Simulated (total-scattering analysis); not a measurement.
# Chemical order in liquid InP

The sample is liquid InP at 1800 K, 600 atoms in a periodic box. The method: classical molecular dynamics, Vashishta potential (Branicio, Rino, Gan and Tsuzuki, J. Phys.: Condens. Matter 21, 095002 (2009)). The density is 4.60 g/cm³, the mean pressure 2.1 GPa at fixed volume. All curves are averages over 8.4 ps. How it was made: 600 atoms placed at random at 4.6 g/cm³, melted at 2500 K for 8 ps, cooled at 50 K/ps. Whether it lies above its melting point isn't tested.

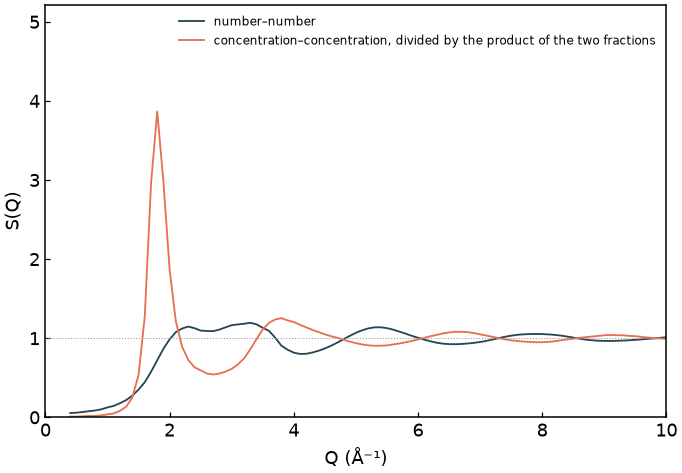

The number–number function only asks where atoms sit, not which kind they are. It is highest at 3.29 Å⁻¹. The concentration function asks how In and P are spread over those places. Its peak of 3.9 at 1.80 Å⁻¹ means that they alternate, in waves of 2π/1.80 = 3.5 Å (like atoms, both kinds taken together, are mostly 4.0 Å apart). In a random mix it would be 1 at every Q.

Unless a measurement is named, the values are calculated.

Measured cost: 93 s on 1 thread of Intel Xeon Platinum 8488C (Sapphire Rapids), shared host (LAMMPS, dynamics of 76142 steps in all, InP, 600 atoms).
